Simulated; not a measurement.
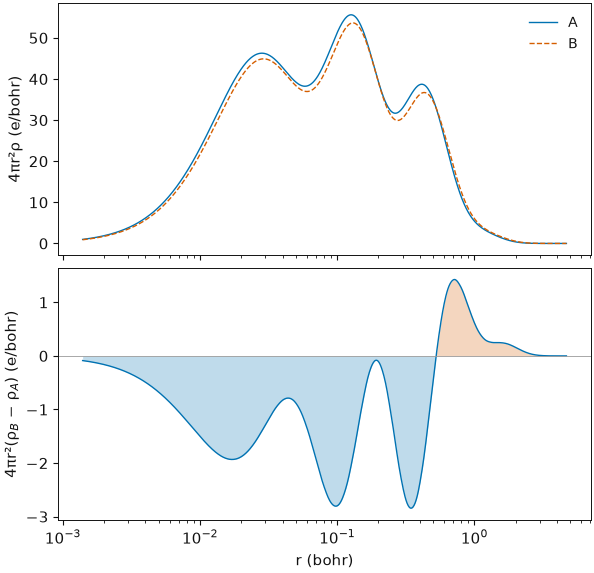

Two nuclei with the same 30 electrons, [Ar] 3d10 4s2, were computed: Kr⁶⁺; Rb⁷⁺. Level of theory: scalar-relativistic Kohn-Sham, LB94 model potential, spin-polarised, spherical densities, finite nucleus. Computed with the in-house radial solver.

The plot shows both radial densities and the radial density of run B less that of run A; on the logarithmic r axis, areas aren't charges.

### Assign A and B and describe the change of the density.

A is Rb⁷⁺; B is Kr⁶⁺. B holds 0.82 electrons more than A where the difference is positive (most at r = 0.72 bohr) and 0.82 electrons fewer where it is negative (most at r = 0.34 bohr), with no net change. The larger nuclear charge draws every shell in.

Of two timed runs behind this, the shorter needed 3.9 s of wall time and the longer 4.5 s, on one thread (processor not recorded).
